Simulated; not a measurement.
# 1T-SrBr₂ bilayer from above and from the side

1T-SrBr₂ bilayer; a = 4.451 Å in the plane. Cell and atoms were relaxed with PBEsol with D3(BJ) dispersion.

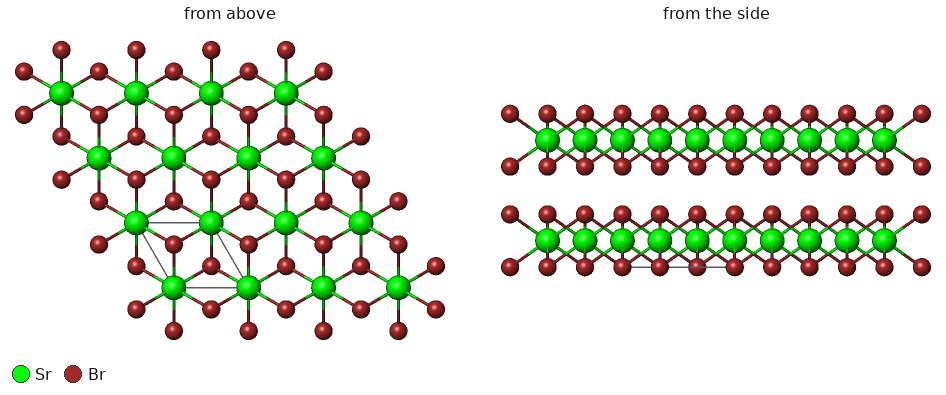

Two layers lie on one another. The gap between them, from the highest nuclei of one to the lowest of the next, measures 2.84 Å, and no bonds cross it. The closest atoms on its two sides are 3.83 Å apart. Each Sr has six Br neighbours, 3.01 Å away, at the corners of an octahedron. Seen from above, the upper and lower neighbours of Sr show at different places, turned by about 60°, which tells the octahedron from a prism.

The run (cell relaxation, PBEsol-D3(BJ), SrBr2, 6 atoms, k-mesh 12×12×1, cutoff 420 eV) took 70 s on 4 threads of AMD EPYC 7R13 (Zen 3), shared host.
